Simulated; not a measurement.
```xyz
30
charge 0, multiplicity 1
C    -0.8342    2.4276   -2.9035
C    -0.7501    1.6329   -1.6127
C    -2.1054    1.4546   -0.9477
C    -2.0476    0.6574    0.3319
O    -1.2632    1.3944    1.2783
S    -1.1129    0.7060    2.7469
O    -0.3619    1.6952    3.4804
O    -0.1313   -0.5116    2.3663
C     1.2153   -0.1883    1.9617
C     1.8612   -1.4488    1.4452
C     1.2150   -2.0000    0.1847
C     1.9078   -3.2495   -0.3291
H    -1.2357    3.4285   -2.7229
H    -1.4880    1.9366   -3.6301
H     0.1482    2.5439   -3.3661
H    -0.0725    2.1311   -0.9134
H    -0.3175    0.6453   -1.8130
H    -2.7900    0.9381   -1.6306
H    -2.5508    2.4326   -0.7369
H    -3.0511    0.4935    0.7394
H    -1.5824   -0.3191    0.1574
H     1.1775    0.5829    1.1866
H     1.7470    0.2157    2.8249
H     1.8485   -2.2073    2.2354
H     2.9156   -1.2200    1.2508
H     0.1625   -2.2189    0.3888
H     1.2254   -1.2247   -0.5906
H     1.8851   -4.0470    0.4186
H     1.4288   -3.6300   -1.2339
H     2.9568   -3.0512   -0.5667
```

Describe the molecule in this file.

The molecule is C8H18O3S. As SMILES it reads `CCCCOS(=O)OCCCC`. It has no ring. The point group is C1. Coordination: 8 C tetrahedral; 2 O bent; 1 S trigonal pyramidal.

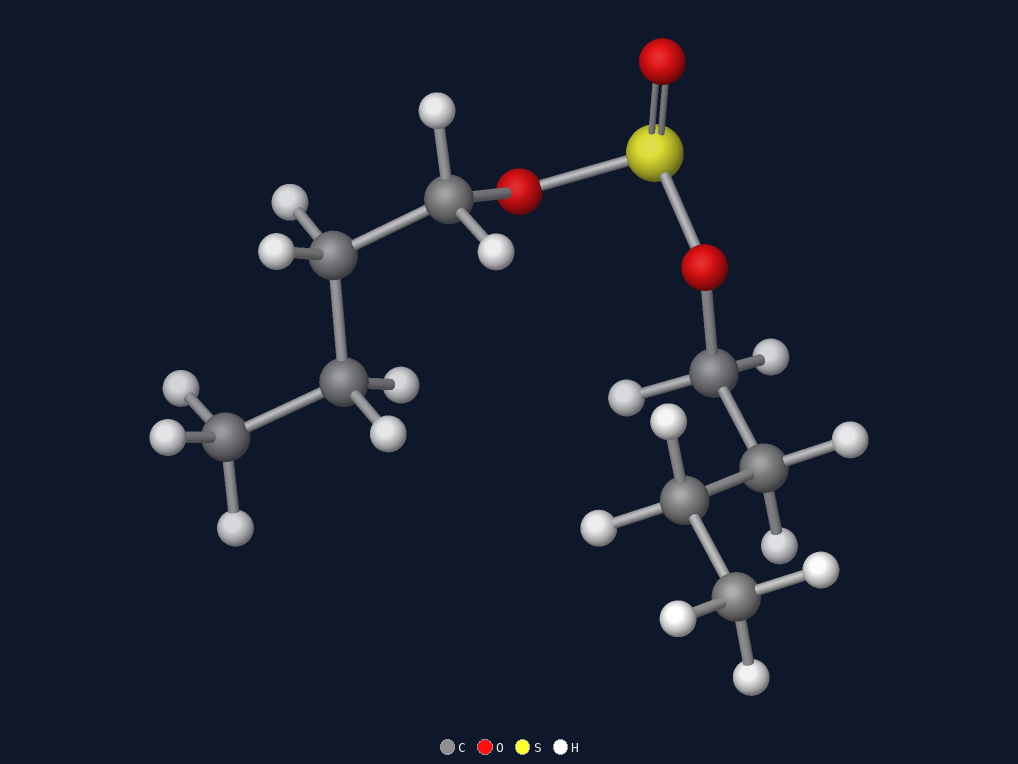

Simulated data, not a measurement (program: the program).

Time and hardware: the CCSD(T)/def2-TZVPP single point behind this (30 atoms in its input) needed 1.9 min of wall time on one NVIDIA H100 GPU, with 11 threads of AMD EPYC 7R13. The command was `dft run in.yaml --threads 11 --pin off --events-out ev --progress --plain --max-ram 174080MiB --backend cuda --devices 0, --max-vram 75GiB`. The host was shared, and the program was a development build.
